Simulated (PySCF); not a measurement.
# Excited-state calculation of C3H5F2NOSi

The run: excited-state calculation of C3H5F2NOSi, SMILES N#C[SiH2]OCC(F)F. Method and program: TDDFT PBE0/def2-SVPD, vertical, gas phase, core orbitals frozen in the response (PySCF 2.14.0).

The geometry comes from this level: GFN2-xTB.

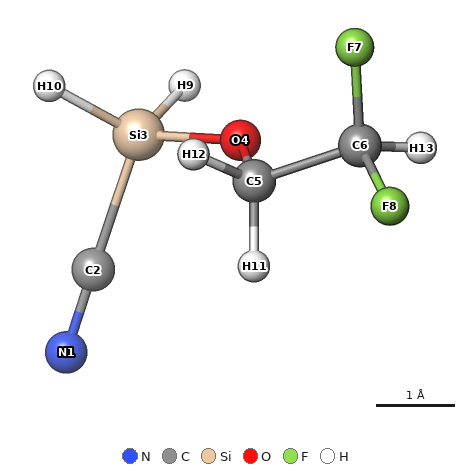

*The input geometry (ball-and-stick view, seen at a tilt; atoms are numbered from 1 in the order of the input).*

### Key numbers

```tsv
quantity	value
outcome	converged
total energy	−735.498831 hartree
HOMO	−9.43 eV
LUMO	−1.34 eV
dipole moment	2.16 D
mean polarisability	68.90 a.u.
lowest singlet excitation	6.67 eV
hardware	1 CPU thread, shared host
wall time	52 s
peak memory	0.87 GiB
```

### Input
```
{"job": {"kind": "uv", "xc": "PBE0", "basis": "def2-SVPD", "nstates": 6, "ntriplets": 2}, "charge": 0, "multiplicity": 1}
N      3.279429    -1.822078     0.338934
C      2.708971    -0.839373     0.193844
Si     1.750121     0.755763    -0.048880
O      0.167293     0.495057     0.201462
C     -0.745319    -0.318557    -0.455375
C     -2.152067     0.039444     0.020160
F     -2.612011     1.140001    -0.615543
F     -3.015636    -0.958485    -0.276839
H      2.015159     1.675882     1.039716
H      2.049555     1.161938    -1.421645
H     -0.563665    -1.374081    -0.219192
H     -0.694764    -0.184075    -1.541945
H     -2.191454     0.229050     1.103065
```

The first line tells a small driver script what to run in PySCF; the rest is the geometry in Å.

Run as:
```bash
OMP_NUM_THREADS=1 python <driver script> task.json out
```

### The program's output
```
coarse grid: 12304 points
cycle   1  E = -735.2568538544  dE =  1.001e+00  |g| = 8.684e-01  |ddm| = 4.597e+00
cycle   2  E = -735.0026662316  dE =  2.542e-01  |g| = 1.443e+00  |ddm| = 2.255e+00
cycle   3  E = -735.3886323672  dE = -3.860e-01  |g| = 2.284e-01  |ddm| = 1.440e+00
cycle   4  E = -735.3978333539  dE = -9.201e-03  |g| = 9.796e-02  |ddm| = 2.621e-01
cycle   5  E = -735.3997777376  dE = -1.944e-03  |g| = 2.337e-02  |ddm| = 1.070e-01
cycle   6  E = -735.3998872768  dE = -1.095e-04  |g| = 7.167e-03  |ddm| = 2.785e-02
cycle   7  E = -735.3998956866  dE = -8.410e-06  |g| = 1.367e-03  |ddm| = 7.611e-03
final grid: 117824 points
cycle   8  E = -735.4988145632  dE = -2.455e-05  |g| = 9.185e-03  |ddm| = 7.690e-02
cycle   9  E = -735.4987946110  dE =  1.995e-05  |g| = 1.395e-02  |ddm| = 2.104e-02
cycle  10  E = -735.4988302378  dE = -3.563e-05  |g| = 1.425e-03  |ddm| = 1.259e-02
cycle  11  E = -735.4988306383  dE = -4.004e-07  |g| = 5.794e-04  |ddm| = 1.699e-03
cycle  12  E = -735.4988307043  dE = -6.600e-08  |g| = 1.741e-04  |ddm| = 6.638e-04
cycle  13  E = -735.4988307105  dE = -6.254e-09  |g| = 4.721e-05  |ddm| = 1.856e-04
cycle  14  E = -735.4988307109  dE = -3.724e-10  |g| = 1.404e-05  |ddm| = 5.251e-05
```

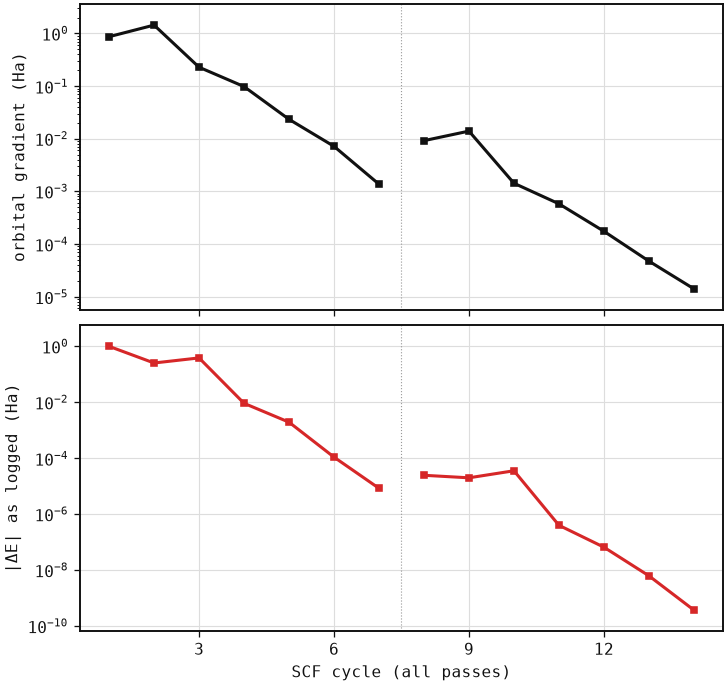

*Convergence of the self-consistent field: orbital gradient and size of the energy change against the SCF cycle. The dotted line marks the change from a coarse to the final integration grid.*

The first 7 cycles use a coarse grid, the final grid takes over at cycle 8, and the field converges after 14 cycles in all.

```
converged SCF energy = -735.4988307109

Static polarisability (au): isotropic 68.903, principal 58.373 67.805 80.529

Singlet excitations
state   eV       nm        f      main configurations
  1   6.6733    185.8   0.00249   H->L 0.89
  2   6.8417    181.2   0.00203   H-2->L 0.47, H-1->L 0.34, H->L 0.08
  3   7.2404    171.2   0.00609   H-1->L 0.54, H-2->L 0.24, H-4->L 0.10
  4   7.3977    167.6   0.00339   H-3->L 0.58, H-2->L+1 0.21
  5   7.5446    164.3   0.00425   H->L+1 0.58, H-3->L+1 0.26
  6   7.7272    160.5   0.00233   H-3->L+1 0.51, H->L+1 0.35

Triplet excitations (Tamm-Dancoff, eV): 5.8149 6.2246
```

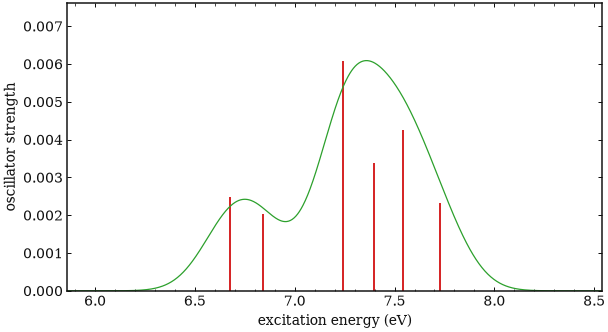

*Computed excitations as sticks (degenerate states added up, dark ones marked on the axis), with a Gaussian envelope of 0.35 eV full width at half maximum, scaled to the tallest.*

Of the 6 states the lowest lies at 6.67 eV (f = 0.002); the strongest line is at 7.24 eV, or 171 nm (f = 0.006).

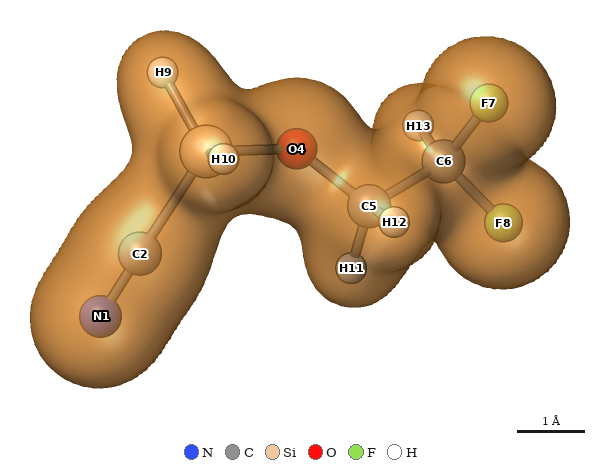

*Isosurface of the electron density at 0.2 e/Å³ (orange), seen at a tilt.*

At this value the surface is in one piece. On the grid the lowest density along these lines, outside the cores, is 3.3 e/Å³ (C–N, 1.15 Å), 1.7 e/Å³ (C–F, 1.35 Å), 1.8 e/Å³ (C–O, 1.39 Å) and 1.8 e/Å³ (C–C, 1.53 Å).

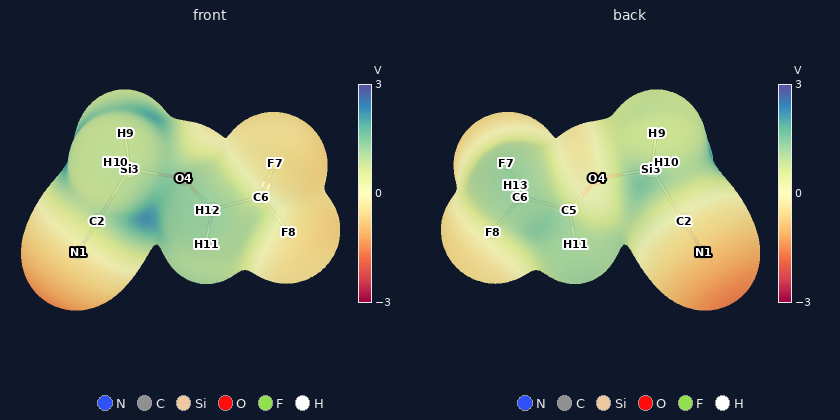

*The molecular electrostatic potential painted on the density surface at 0.002 e/bohr³, seen at a tilt and from behind; red is negative and blue positive.*

Its dipole moment is 2.16 D.

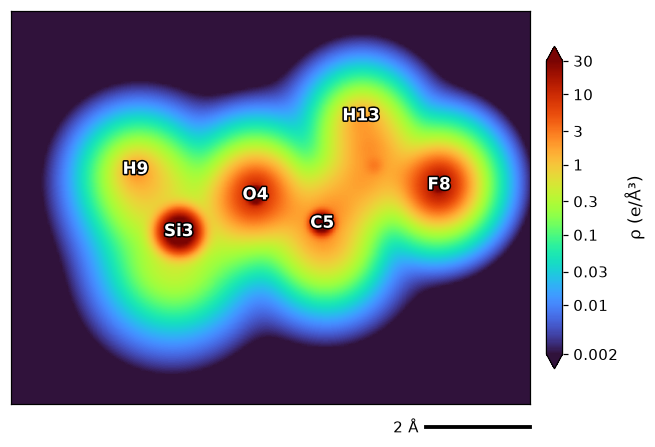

*Electron density on the plane of atoms O4, Si3 and H9.*

Si–O (1.62 Å): ρ is about 1.1 e/Å³ halfway.

Hardware used: one thread of Arm Neoverse V1. The machine was shared with other jobs.
